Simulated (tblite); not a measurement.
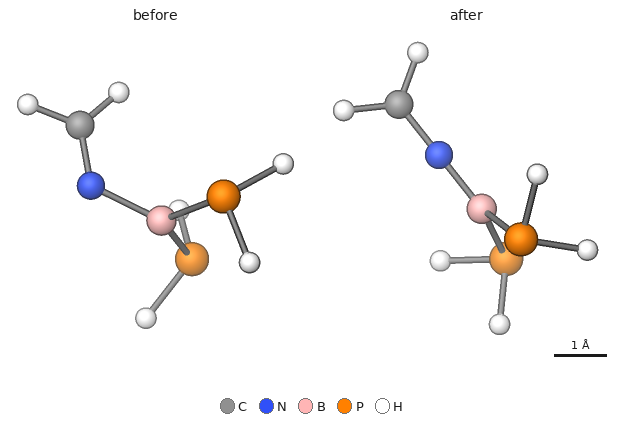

The structure of CH6BNP2 before (left) and after (right) a relaxation, at one scale.

A ball-and-stick model, seen from a free direction.

Computed with GFN2-xTB geometry optimisation, gas phase in tblite 0.8.0. 

### Summarise the run.

The atom that moves furthest after the best rigid fit is an H atom (1.56 Å). By element the largest moves are H 1.56 Å, N 1.02 Å, P 0.87 Å, C 0.43 Å, B 0.42 Å. Some distances before and after: B–N 1.519 → 1.326 Å, H–P 1.467 → 1.387 Å, H–P 1.430 → 1.387 Å, C–N 1.257 → 1.247 Å. Among the angles between lasting bonds that change: C–N–B 123.1° → 179.9°, H–P–H 105.3° → 93.2°, B–P–H 109.0° → 97.2°. Over 129 geometry steps the energy falls by 1.962 eV. The run took 2 s on 1 thread of Intel(R) Xeon(R) Processor @ 2.50GHz, on a shared host.
